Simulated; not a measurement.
**Al4AsN3: a changed input and its effect**

System: Al4AsN3 (8 atoms in the cell).
Method of run 1: DFT, PBE, plane waves, PAW, no spin polarisation.

The structure was built on a prototype by a generator; it need not be a known phase. The geometry comes from this level: r2SCAN (a point of a series of volumes). Text and figures count atoms from 1; the logs count them from 0 in places.

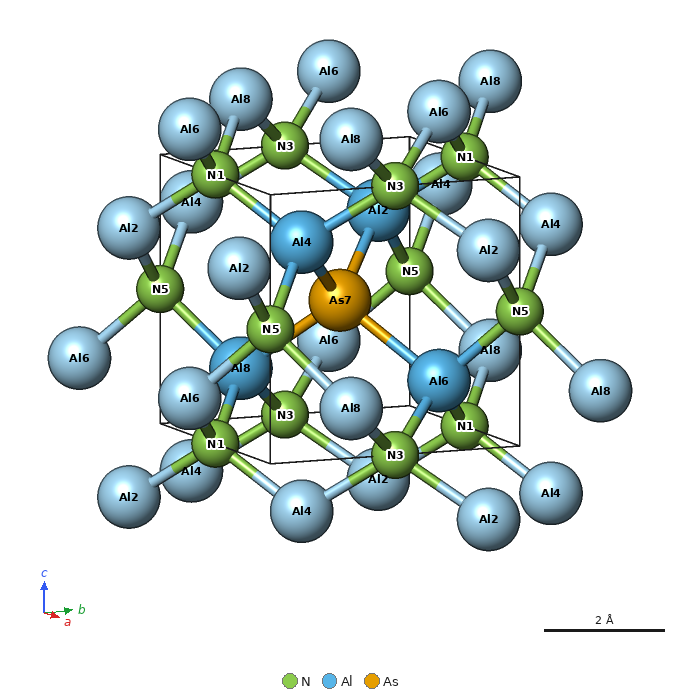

Fig. 1: The structure as given in the input (ball-and-stick view of the cell of the calculation, seen slightly off an axis; neighbours outside the cell are drawn fainter; atoms are numbered from 1 in the order of the input). An atom can appear more than once, as a periodic image.

**Input file, run 1**
```yaml
crystal:
  lattice:
    - [4.5736620958, 0.0, 0.0]
    - [0.0, 4.5736620958, 0.0]
    - [0.0, 0.0, 4.5736620958]
  atoms:
    - { symbol: "N", position: [0.5, 0.0, 0.0] }
    - { symbol: Al, position: [0.2245143291, 0.7754856709, 0.7754856709] }
    - { symbol: "N", position: [0.0, 0.5, 0.0] }
    - { symbol: Al, position: [0.7754856709, 0.2245143291, 0.7754856709] }
    - { symbol: "N", position: [0.0, 0.0, 0.5] }
    - { symbol: Al, position: [0.7754856709, 0.7754856709, 0.2245143291] }
    - { symbol: As, position: [0.5, 0.5, 0.5] }
    - { symbol: Al, position: [0.2245143291, 0.2245143291, 0.2245143291] }
kpoints:
  mp_grid: { grid: [2, 2, 2] }
hamiltonian:
  xc: pbe
scf:
  occupations: { method: fermi_dirac, width: 0.02 }
  n_extra_bands: 6
output:
  forces: true
  stress: true
  eigenvalues: true
basis:
  ecutwfc: 260
```

Command:
```bash
dft run input.yaml --threads 2 --pin off --max-ram 3686MiB --backend cpu --events-out ev --progress --plain --runs-dir out
```

Hardware: 2 threads of Arm Neoverse V2, 24 GiB of memory available, shared host.

**Output, shortened to warnings, some set-up lines, iterations and results (run 1)**
```
Warning: basis.ecutwfc = 260 eV is below the records' recommended 420 eV, and the density's cutoff is lower with it unless basis.ecutrho_ratio is high enough to keep the records' density cutoff: compare with a run at a higher cutoff
Basis set: ecut = 260 eV, 925 PW (Γ), exchange–correlation on 50×50×50 points (8 copies of the dense FFT grid, shifted against one another)
Symmetry: 24 space group operations
k-points: 4 of 8
Initial density: superposition of atomic densities (neutral atoms: chi_scale 0, normalization atom), corrected by the library's trained network
[...]
SCF iter   1: F=—  HF=-8160.335992 eV  |F-HF|=—  |Δ(HF+E_count)|=         —  Δρ=2.01e-2  dr2=1.62e-1  ethr=1.77e-3  ⟨swp⟩=8.0  Hψ=558  notcnv=0
SCF iter   2: F=—  HF=-8160.276076 eV  |F-HF|=—  |Δ(HF+E_count)|=   5.99e-2  Δρ=8.63e-3  dr2=2.54e-2  ethr=3.86e-4  ⟨swp⟩=2.0  Hψ=242  notcnv=0  defer=6
SCF iter   3: F=—  HF=-8160.280268 eV  |F-HF|=—  |Δ(HF+E_count)|=   4.19e-3  Δρ=2.71e-3  dr2=4.53e-3  ethr=6.04e-5  ⟨swp⟩=2.0  Hψ=161  notcnv=0  defer=6
SCF iter   4: F=—  HF=-8160.280198 eV  |F-HF|=—  |Δ(HF+E_count)|=   6.98e-5  Δρ=4.33e-4  dr2=2.26e-4  ethr=1.08e-5  ⟨swp⟩=2.5  Hψ=183  notcnv=0  defer=6
SCF iter   5: F=—  HF=-8160.280101 eV  |F-HF|=—  |Δ(HF+E_count)|=   9.77e-5  Δρ=1.64e-4  dr2=3.41e-5  ethr=5.38e-7  ⟨swp⟩=2.0  Hψ=187  notcnv=0  defer=6
SCF iter   6: F=—  HF=-8160.279713 eV  |F-HF|=—  |Δ(HF+E_count)|=   3.88e-4  Δρ=2.34e-5  dr2=6.49e-7  ethr=8.12e-8  ⟨swp⟩=2.0  Hψ=161  notcnv=0  defer=6
SCF iter   7: F=-8160.279713 eV  HF=-8160.279713 eV  |F-HF|=8.91e-9  |Δ(HF+E_count)|=   3.45e-8  Δρ=5.00e-6  dr2=2.90e-8  ethr=2.38e-10  ⟨swp⟩=9.0  Hψ=475  notcnv=0
SCF 1 converged in 7 iterations: F = -8160.279713 eV  dr2 = 2.90e-8
SCF converged after 7 iterations
Free energy (F): -8160.279713 eV
Harris-Foulkes:  -8160.279713 eV  (|F-HF|=8.91e-9)
Internal energy: -8160.270137 eV  (E = F + TS)
E sigma→0 (E₀):  -8160.274925 eV
Entropy (-TS):   -0.009575 eV (-1.197 meV/atom)
Fermi energy:    8.784412 eV
--- Per-component energies (eV) ---
  E_band       = -163.015147
  E_kinetic    = 621.349481
  E_local      = -2671.230863  (includes V_loc(G=0)·N_el)
  E_nonlocal   = -494.283250
  E_hartree    = 1338.432533
  E_xc         = -431.831063
  E_vxc        = -441.667910  (∫ρ·V_xc dr)
  E_paw        = -4091.861334  (= ΣΔE_a)
  E_vpaw       = 145.950976  (= ΣTr[D̂ρ^β])
  E_aug_tail   = 0.003496  (compensation charges beyond the density's cutoff)
  E_ewald      = -2430.849137
  E_smearing   = -0.009575  (= −TS)
  E_closure    = 0.000000  (closes the sum)
  Σ components = -8160.279713   (vs F -8160.279713, Δ=0.00e0)
--- Forces (eV/Å), atoms counted from 1 ---
  atom   1  N      0.00000000     0.00000000     0.00000000
  atom   2  Al    -0.89201119     0.89201119     0.89201119
  atom   3  N     -0.00000000     0.00000000    -0.00000000
  atom   4  Al     0.89201119    -0.89201119     0.89201119
  atom   5  N     -0.00000000     0.00000000    -0.00000000
  atom   6  Al     0.89201119     0.89201119    -0.89201119
  atom   7  As    -0.00000000    -0.00000000     0.00000000
  atom   8  Al    -0.89201119    -0.89201119    -0.89201119
  max |Σ_I F_I| component: 3.33e-16 eV/Å
--- Stress (GPa, compression-positive) ---
       21.698664      -0.000000       0.000000
        0.000000      21.698664      -0.000000
        0.000000      -0.000000      21.698664
  P = ⅓ Tr σ = 21.6987 GPa (216.987 kbar)
```

For run 2 the input was changed thus:
```diff
-    - [4.5736620958, 0.0, 0.0]
-    - [0.0, 4.5736620958, 0.0]
-    - [0.0, 0.0, 4.5736620958]
+    - [4.8247637406, 0.0, 0.0]
+    - [0.0, 4.8247637406, 0.0]
+    - [0.0, 0.0, 4.8247637406]
```

Predict how the results change.

With the same functional and potentials, run 2 lies 83.5 meV per atom lower. The pressure goes from 21.70 to −6.09 GPa. The largest force goes from 1.545 to 0.939 eV/Å. The volume per atom goes from 11.96 to 14.04 Å³. The number of SCF iterations is the same. The plane waves at Γ go from 925 to 1045.

**Output, shortened to warnings, some set-up lines, iterations and results (run 2)**
```
Warning: basis.ecutwfc = 260 eV is below the records' recommended 420 eV, and the density's cutoff is lower with it unless basis.ecutrho_ratio is high enough to keep the records' density cutoff: compare with a run at a higher cutoff
Basis set: ecut = 260 eV, 1045 PW (Γ), exchange–correlation on 54×54×54 points (8 copies of the dense FFT grid, shifted against one another)
Symmetry: 24 space group operations
k-points: 4 of 8
Initial density: superposition of atomic densities (neutral atoms: chi_scale 0, normalization atom), corrected by the library's trained network
[...]
SCF iter   1: F=—  HF=-8161.008933 eV  |F-HF|=—  |Δ(HF+E_count)|=         —  Δρ=1.93e-2  dr2=2.05e-1  ethr=1.77e-3  ⟨swp⟩=6.2  Hψ=510  notcnv=0
SCF iter   2: F=—  HF=-8160.941815 eV  |F-HF|=—  |Δ(HF+E_count)|=   6.71e-2  Δρ=7.69e-3  dr2=2.26e-2  ethr=4.88e-4  ⟨swp⟩=2.0  Hψ=242  notcnv=0  defer=6
SCF iter   3: F=—  HF=-8160.947171 eV  |F-HF|=—  |Δ(HF+E_count)|=   5.36e-3  Δρ=2.52e-3  dr2=3.71e-3  ethr=5.38e-5  ⟨swp⟩=2.0  Hψ=161  notcnv=0  defer=6
SCF iter   4: F=—  HF=-8160.947692 eV  |F-HF|=—  |Δ(HF+E_count)|=   5.21e-4  Δρ=3.60e-4  dr2=1.94e-4  ethr=8.83e-6  ⟨swp⟩=2.5  Hψ=181  notcnv=0  defer=6
SCF iter   5: F=—  HF=-8160.947603 eV  |F-HF|=—  |Δ(HF+E_count)|=   8.89e-5  Δρ=1.29e-4  dr2=3.32e-5  ethr=4.62e-7  ⟨swp⟩=2.0  Hψ=187  notcnv=0  defer=6
SCF iter   6: F=—  HF=-8160.947978 eV  |F-HF|=—  |Δ(HF+E_count)|=   3.76e-4  Δρ=2.03e-5  dr2=6.67e-7  ethr=7.91e-8  ⟨swp⟩=2.0  Hψ=152  notcnv=0  defer=6
SCF iter   7: F=-8160.947978 eV  HF=-8160.947978 eV  |F-HF|=4.48e-9  |Δ(HF+E_count)|=   2.73e-8  Δρ=2.76e-6  dr2=1.35e-8  ethr=2.38e-10  ⟨swp⟩=9.5  Hψ=452  notcnv=0
SCF 1 converged in 7 iterations: F = -8160.947978 eV  dr2 = 1.35e-8
SCF converged after 7 iterations
Free energy (F): -8160.947978 eV
Harris-Foulkes:  -8160.947978 eV  (|F-HF|=4.48e-9)
Internal energy: -8160.938102 eV  (E = F + TS)
E sigma→0 (E₀):  -8160.943040 eV
Entropy (-TS):   -0.009876 eV (-1.235 meV/atom)
Fermi energy:    6.870635 eV
--- Per-component energies (eV) ---
  E_band       = -228.324175
  E_kinetic    = 595.282744
  E_local      = -2840.190290  (includes V_loc(G=0)·N_el)
  E_nonlocal   = -497.629148
  E_hartree    = 1398.636110
  E_xc         = -422.991253
  E_vxc        = -430.212218  (∫ρ·V_xc dr)
  E_paw        = -4089.712582  (= ΣΔE_a)
  E_vpaw       = 147.149414  (= ΣTr[D̂ρ^β])
  E_aug_tail   = 0.003515  (compensation charges beyond the density's cutoff)
  E_ewald      = -2304.337198
  E_smearing   = -0.009876  (= −TS)
  E_closure    = 0.000000  (closes the sum)
  Σ components = -8160.947978   (vs F -8160.947978, Δ=0.00e0)
--- Forces (eV/Å), atoms counted from 1 ---
  atom   1  N     -0.00000000     0.00000000     0.00000000
  atom   2  Al    -0.54214574     0.54214574     0.54214574
  atom   3  N     -0.00000000    -0.00000000    -0.00000000
  atom   4  Al     0.54214574    -0.54214574     0.54214574
  atom   5  N     -0.00000000    -0.00000000     0.00000000
  atom   6  Al     0.54214574     0.54214574    -0.54214574
  atom   7  As     0.00000000    -0.00000000    -0.00000000
  atom   8  Al    -0.54214574    -0.54214574    -0.54214574
  max |Σ_I F_I| component: 4.44e-16 eV/Å
--- Stress (GPa, compression-positive) ---
       -6.088839      -0.000000      -0.000000
        0.000000      -6.088839       0.000000
       -0.000000       0.000000      -6.088839
  P = ⅓ Tr σ = -6.0888 GPa (-60.888 kbar)
```

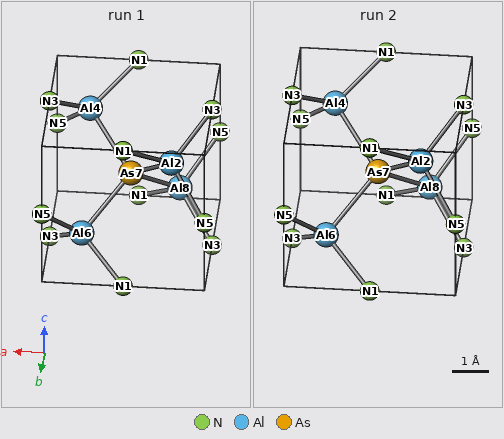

Fig. 2: The two input geometries at one scale (ball-and-stick view of the cell of the calculation, seen at an oblique angle). No atom moves by more than 0.005 Å relative to the cell. The drawn cell changes as follows: a = b = c 4.574 → 4.825 Å (+5.5 %); the volume changes by +17.4 %. Among the contacts that change: Al2–As7 2.182 → 2.302 Å, Al2–N3 1.923 → 2.028 Å.

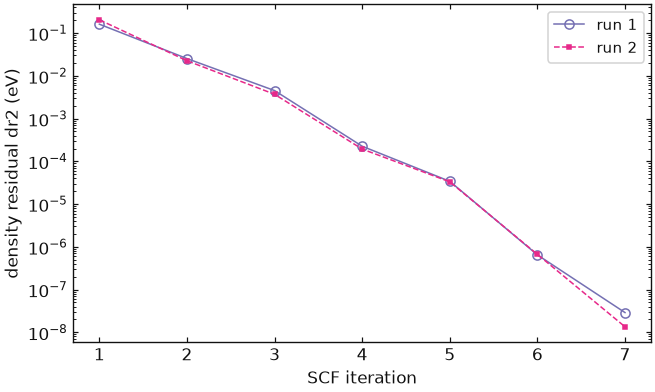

Fig. 3: Convergence of the two runs: density residual dr2 against the SCF iteration. Run 1 takes 7 iterations in all, and run 2 takes 7.

**The two runs side by side**

| quantity | run 1 | run 2 |
| --- | --- | --- |
| outcome | converged | converged |
| free energy per atom (eV) | −1020.0350 | −1020.1185 |
| energy per atom, smearing taken to zero (eV) | −1020.0344 | −1020.1179 |
| gap on the mesh (eV) | 0.00 | 0.00 |
| pressure (GPa) | 21.70 | −6.09 |
| volume per atom (Å³) | 11.96 | 14.04 |
| largest force (eV/Å) | 1.545 | 0.939 |
| SCF iterations | 7 | 7 |
| irreducible k-points | 4 | 4 |
| plane waves at Γ | 925 | 1045 |

For both runs: Warnings: the cutoff is below the recommended one. The k-point mesh is coarse for a cell of this size, so the results may not be converged.

Of two timed runs behind this (PBE single point; inputs of 8 atoms), the shorter took 0.48 s of wall time and the longer 0.49 s, on 2 threads of Arm Neoverse V2. The machines were shared, and the program was a development build.
